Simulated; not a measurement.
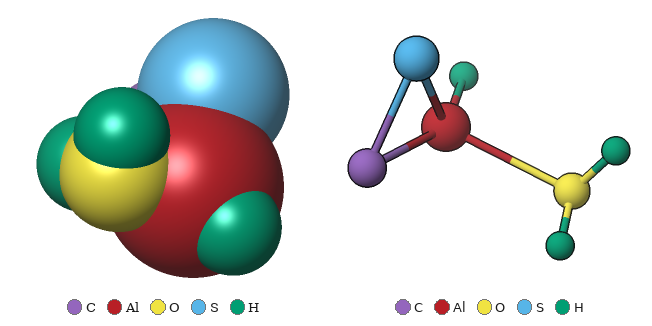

Both panels show the same species.

The geometry was computed by an optimisation with PBE-D4/def2-SVP. No frequency run is at hand to confirm it as a minimum.

Identify the structure.

Formula CH₃AlOS. The point group is C1. Coordination, clear cases only: 1 O trigonal pyramidal.

The calculation behind this (7 atoms in its input) took 57 s (wall time) on 2 threads of Arm Neoverse V2. The host was shared, so the time is rough. The program was a development build.
